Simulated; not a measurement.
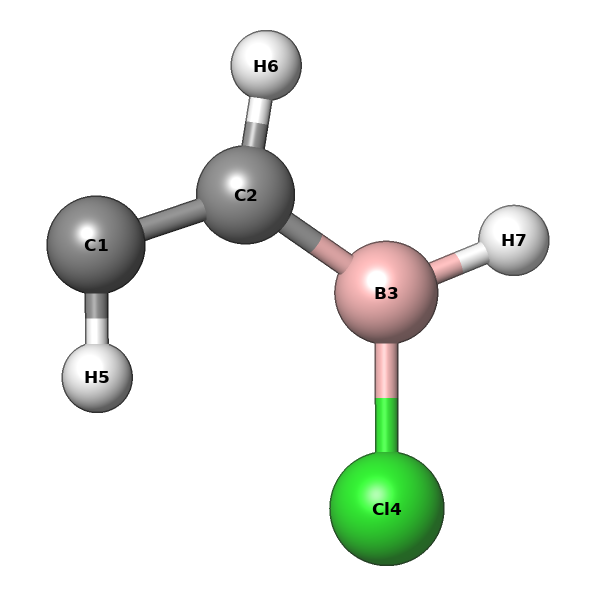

Atoms carry their numbers in the input. State: charge −1, singlet. The geometry was computed by an optimisation with PBE0-D4/def2-TZVPD. No frequency run is at hand to confirm it as a minimum.

Question: Describe the coordination of atom 2.

Answer: C2 has 3 neighbours (C1 at 1.39, B3 at 1.49, H6 at 1.10 Å); the arrangement is trigonal planar.

Question: What is the geometry at C1?

Answer: C1 has 2 neighbours (C2 at 1.39, H5 at 1.11 Å); the arrangement is bent.

Question: What is the geometry at B3?

Answer: B3 has 3 neighbours (C2 at 1.49, Cl4 at 1.82, H7 at 1.21 Å); the arrangement is trigonal planar.

Question: What is the dihedral angle C1–C2–B3–Cl4?

Answer: 0° in size, that is syn (eclipsed).

Timing: the PBE0-D4/def2-TZVPD run behind this (7 atoms in its input) needed 26 s of wall time on 2 threads of Arm Neoverse V2. The host was shared with other jobs. The program was a development build.
